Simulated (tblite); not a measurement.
Geometry relaxation of C₁₅H₃₀O₃Si₁₂

C₁₅H₃₀O₃Si₁₂, computed with GFN2-xTB geometry optimisation, gas phase (tblite 0.8.0).

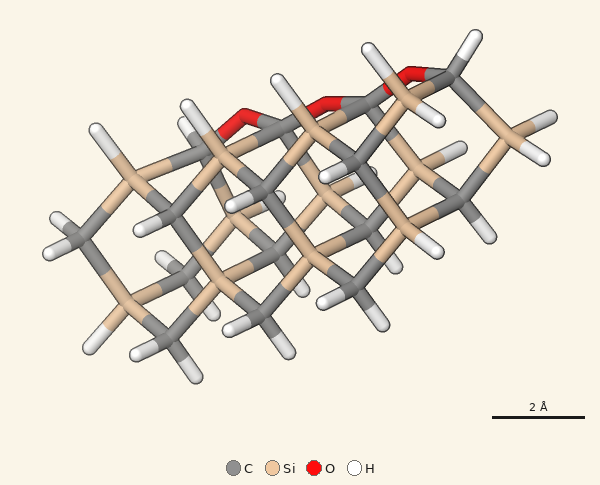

Fig. 1: The starting structure (stick view, seen at a tilt).

**Input file**
```
{"job": {"kind": "relax", "xc": "GFN2-xTB", "basis": "xTB"}, "charge": 0, "multiplicity": 1}
C     -2.380000    -1.685400     1.682000
C     -2.400200     0.511500    -0.515800
C     -2.336800     2.680800    -2.682100
C     -0.267200    -1.664500    -0.509900
Si     0.966200    -2.714300     4.864100
C     -0.210300    -1.671300     3.833800
C      2.001500    -3.526400     3.524800
C     -0.203600    -3.833700     1.672300
C      1.924200    -1.584200     1.581700
Si     0.833500    -2.736000     0.571300
Si     0.965100    -4.861900     2.711000
Si    -1.289300    -2.760000     2.758000
C     -0.145500     4.805600    -2.629100
Si     0.934500     3.695900    -1.569300
Si    -1.218900     3.748000    -3.742700
C     -0.206900     2.654000    -0.496200
C      1.933200     0.417300    -0.414500
C     -0.206100     0.499100    -2.654400
C      1.916400     2.262800    -2.258500
Si     0.935100     1.567500    -3.693800
Si     0.844700    -0.594200    -1.563800
Si    -1.299800     1.584100    -1.582800
C     -0.138700     2.638700    -4.798300
C     -0.270700     0.499400     1.667400
Si     0.847500     1.567900     0.598900
Si     0.830200    -0.570600     2.737700
Si    -1.338100    -0.582200     0.583800
O      2.355200    -2.551500     2.553300
O      2.208300    -0.586000     0.584400
O      2.488700     1.346400    -1.342600
H     -3.002300    -2.308600     1.072600
H     -3.007800    -1.072400     2.309400
H     -3.018300    -0.103300    -1.134600
H     -3.015200     1.131400     0.107100
H     -2.960000     3.315300    -2.079900
H     -2.960700     2.078800    -3.316400
H     -0.883200    -2.285700    -1.130400
H      0.209200    -3.544500     5.725800
H      1.782100    -1.860800     5.653000
H     -0.823400    -1.067600     4.480700
H      2.788200    -4.041700     4.043200
H     -0.812700    -4.485100     1.074700
H      1.664000    -3.546000    -0.262100
H      0.210900    -5.728900     3.545200
H      1.777300    -5.651400     1.859300
H     -2.100400    -3.581800     3.580000
H      0.485000     5.435000    -3.235900
H     -0.763400     5.414000    -2.003300
H      1.728400     4.525200    -0.725700
H     -2.003100     4.580300    -4.577600
H     -0.816700     3.286800     0.104400
H     -0.809200    -0.100000    -3.294400
H      2.708700     2.769100    -2.769400
H      1.723400     0.724300    -4.527800
H      1.668600    -1.427900    -2.376400
H      0.482100     3.238300    -5.434300
H     -0.756500     1.999900    -5.413300
H     -0.879700     1.133900     2.285100
H      1.668000     2.377200     1.431000
H      1.658200     0.260500     3.546000
```

The first line tells a small driver script what to run in tblite; the rest is the geometry in Å.

Hardware: 4 CPU threads, shared host.

Launch command:
```bash
OMP_NUM_THREADS=4 python <driver script> task.json out
```

**Log**
```
step      E/eV     max force
  0   -2176.65794    6.380
  1   -2179.11558    5.443
  2   -2180.66264    3.537
  3   -2181.15897    1.391
  4   -2181.54527    0.982
  5   -2181.89431    1.111
  6   -2182.08750    0.914
  7   -2182.22502    0.737
  8   -2182.35560    0.708
  9   -2182.46610    0.606
 10   -2182.58134    0.817
 11   -2182.72159    0.776
 12   -2182.86189    0.658
 13   -2182.96727    0.462
 14   -2183.03671    0.529
 15   -2183.10538    0.499
 16   -2183.17413    0.529
 17   -2183.23135    0.390
 18   -2183.28287    0.453
 19   -2183.33638    0.581
 20   -2183.38737    0.486
 21   -2183.43188    0.320
 22   -2183.47262    0.299
 23   -2183.50756    0.376
 24   -2183.53751    0.405
 25   -2183.56401    0.269
 26   -2183.59072    0.268
 27   -2183.62111    0.303
 28   -2183.65292    0.431
 29   -2183.67927    0.340
 30   -2183.69820    0.185
 31   -2183.71518    0.194
 32   -2183.73525    0.309
 33   -2183.75865    0.365
 34   -2183.78185    0.265
 35   -2183.79962    0.194
 36   -2183.81093    0.187
 37   -2183.81906    0.202
 38   -2183.82614    0.157
 39   -2183.83243    0.125
 40   -2183.83807    0.151
 41   -2183.84352    0.135
 42   -2183.84936    0.150
 43   -2183.85482    0.109
 44   -2183.85851    0.071
 45   -2183.86075    0.088
 46   -2183.86273    0.090
 47   -2183.86495    0.075
 48   -2183.86693    0.056
 49   -2183.86818    0.046
 50   -2183.86893    0.052
 51   -2183.86956    0.044
 52   -2183.87013    0.032
 53   -2183.87053    0.027
 54   -2183.87081    0.024
 55   -2183.87110    0.033
 56   -2183.87148    0.033
 57   -2183.87187    0.029
 58   -2183.87214    0.021
 59   -2183.87229    0.019
```

**Summary**

- outcome: converged
- total energy: −2183.8723 eV
- HOMO: −8.39 eV
- LUMO: −5.49 eV
- point group: Cs
- dipole moment: 4.95 D
- wall time: 9.2 s (CPU time 14 s)
- peak memory: 0.16 GiB

Hardware used: 4 threads of Arm Neoverse N1. The machine was shared with other jobs.
